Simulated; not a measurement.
The fermium ion Fm⁺; electrons: [Rn] 5f12 7s1 (high spin). All runs are scalar-relativistic, spin-polarised and spherical, computed with the in-house radial solver. Wanted, and plotted below: the eigenvalue (eV) of the 5f down orbital by 7 methods.

The deepest is LDA (VWN5) (−11.4) and the shallowest exchange-only r2SCAN (−9.57), a spread of 1.87 eV. In order (eV): LDA (VWN5) (−11.4), Wu-Cohen GGA (−11.2), PBE (−11.1), MS2 meta-GGA (−11.1), RPBE (−11.1), TASK exchange + PW92 (−10.6), exchange-only r2SCAN (−9.57).

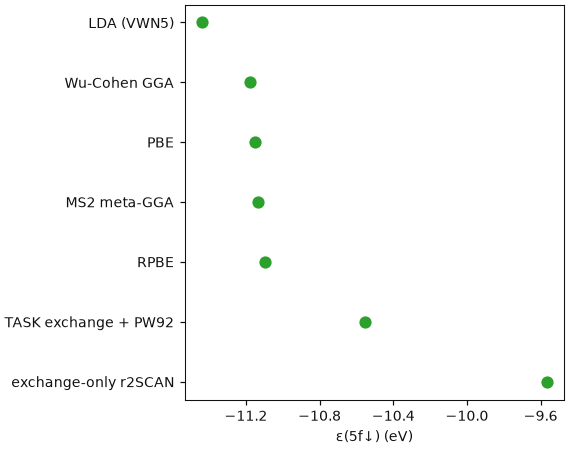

Timing: 7 timed runs behind this needed 0.31 to 0.35 s of wall time each (median 0.33 s), on one thread (processor not recorded).
